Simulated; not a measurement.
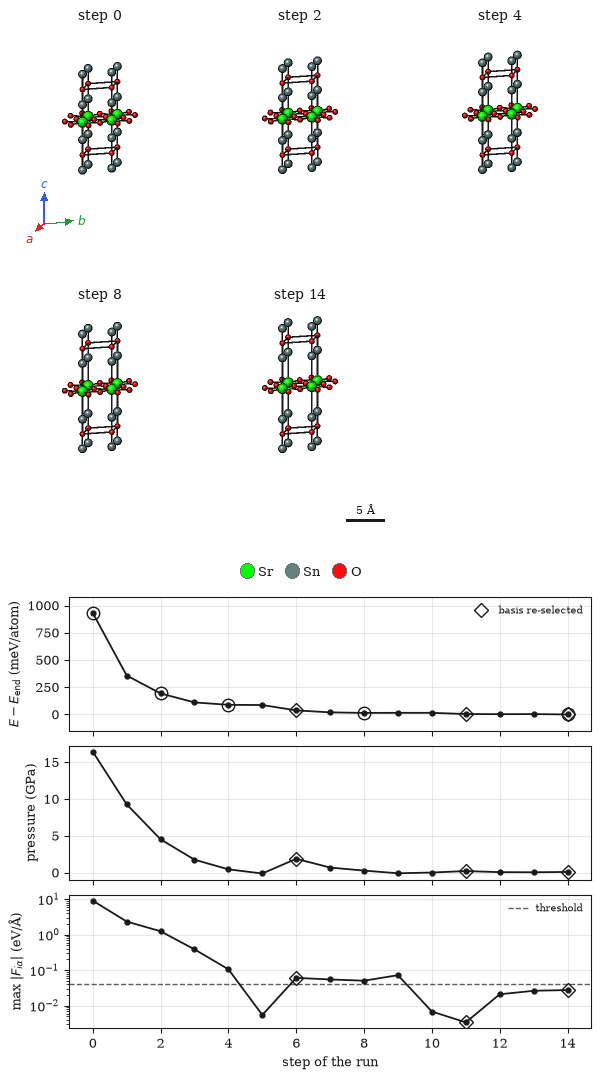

Frames of a relaxation of a crystal of SrSn2O3 (a generated structure, set up in P6/mmm) (coarse preliminary run), marked on the history of the run. A ball-and-stick model of the cell of the calculation, seen slightly off an axis.

Computed with an electronic-structure code, DFT PBE, scalar-relativistic, plane waves, PAW. (plane-wave cutoff 420 eV; k-point mesh 6 × 6 × 2; occupations gaussian; smearing width 0.1 eV; no spin polarisation; cell and atoms relaxed; force threshold 0.04 eV/Å; at most 70 steps)

Question: What happens along the run?

Answer: The energy falls by 931 meV per atom in 11 accepted moves (14 points after the start). Largest force component: 9.1 eV/Å at the start, 0.028 eV/Å at the end. The pressure goes from 16.42 to 0.09 GPa. At 3 points the geometry stayed and the basis and grid were re-selected for the new cell (energy shift of 49.1 meV per atom at most each time). The largest moves relative to the cell, 0.85 Å, are those of Sn atoms. O and Sr stay in place. The drawn cell changes as follows: a = b 4.086 → 4.099 Å (+0.3 %), c 8.801 → 12.201 Å (+38.6 %); the volume changes by +39.5 %. Some distances before and after: Sn–Sr 2.357 → 4.121 Å, O–Sn 2.044 → 1.979 Å, O–Sr 2.359 → 2.367 Å. The space group stays P6/mmm (No. 191). Energy changes below include the shifts from bases selected anew. From step 0 to 2: Sn atoms move most (0.28 Å), volume +10.8 %, energy −739 meV per atom. From step 2 to 4: Sn atoms move most (0.15 Å), volume +7.0 %, energy −104 meV per atom. From step 4 to 8: Sn atoms move most (0.18 Å), volume +10.4 %, energy −74.3 meV per atom. From step 8 to 14: Sn atoms move most (0.12 Å), volume +6.5 %, energy −14.0 meV per atom.

| step | E − E(0), meV/atom | largest force component, eV/Å | pressure, GPa | volume, Å³/atom | note |
| --- | --- | --- | --- | --- | --- |
| 0 | 0.00 | 9.0764 | 16.42 | 21.209 |  |
| 1 | -574.06 | 2.3415 | 9.27 | 22.311 |  |
| 2 | -738.68 | 1.2456 | 4.52 | 23.499 |  |
| 3 | -821.19 | 0.3854 | 1.76 | 24.548 |  |
| 4 | -843.10 | 0.1061 | 0.44 | 25.150 |  |
| 5 | -845.18 | 0.0055 | -0.12 | 25.451 |  |
| 6 | -894.33 | 0.0608 | 1.88 | 25.451 | same geometry, new basis |
| 7 | -912.38 | 0.0549 | 0.69 | 26.702 |  |
| 8 | -917.44 | 0.0506 | 0.27 | 27.776 |  |
| 9 | -916.57 | 0.0724 | -0.09 | 28.253 |  |
| 10 | -916.58 | 0.0069 | 0.01 | 28.263 |  |
| 11 | -927.78 | 0.0034 | 0.21 | 28.263 | same geometry, new basis |
| 12 | -928.88 | 0.0210 | 0.06 | 29.111 |  |
| 13 | -928.34 | 0.0263 | 0.05 | 29.595 |  |
| 14 | -931.40 | 0.0277 | 0.09 | 29.595 | same geometry, new basis |

Time and hardware: the PBE cell relaxation behind this (6 atoms in its input) took 2.4 min (wall time) on one thread of AMD EPYC (Zen 3), with a peak memory of 0.47 GiB. Launch command: `dft run input.yaml --threads 1 --pin off --max-ram 2560MiB --backend cpu --events-out ev --progress --plain --runs-dir out`. The host was shared, so the time is rough. The program was a development build.
